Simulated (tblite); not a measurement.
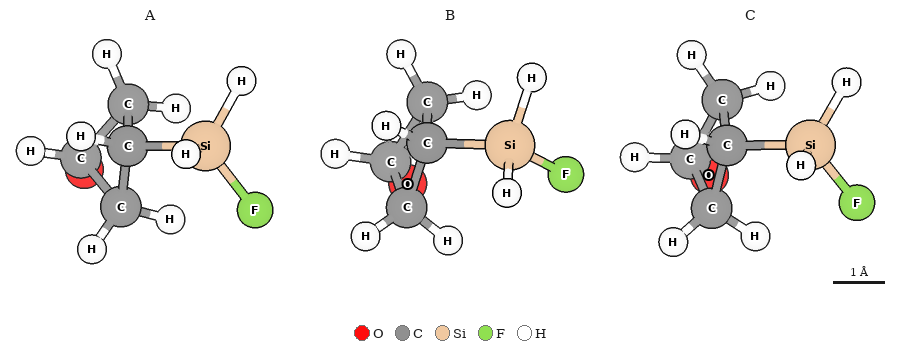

3 geometries from one relaxation of C₄H₈FOSi (multiplicity 2), in shuffled order. The picture is a ball-and-stick view, seen from a free direction.

Method: GFN2-xTB geometry optimisation, gas phase (tblite). 

> Order the frames from highest to lowest energy.

A, C, B. They are steps 0, 59, 90, at +19.3 kcal/mol, +0.39 kcal/mol relative to the last. An H atom moves most after the best rigid fit: 0.94 Å. By element the largest moves are H 0.94 Å, F 0.92 Å, O 0.54 Å, C 0.38 Å, Si 0.09 Å. Near-neighbour distances that change, for instance: C–O 1.361 → 1.284 Å, F–Si 1.681 → 1.605 Å, C–C 1.542 → 1.606 Å, C–Si 1.847 → 1.906 Å. Among the angles between lasting bonds that change: H–Si–H 105.7° → 116.5°, H–C–H 116.5° → 109.4°, C–C–C 85.6° → 92.6°. Among other motions, torsion angles change about C–Si by about 40°. The energy falls by 19.3 kcal/mol in 90 geometry steps.

The GFN2-xTB geometry optimisation behind this (15 atoms in its input) took 0.54 s of wall time on one thread of Arm Neoverse V1, with a peak memory of 0.18 GiB. The host was shared, so the time is rough.
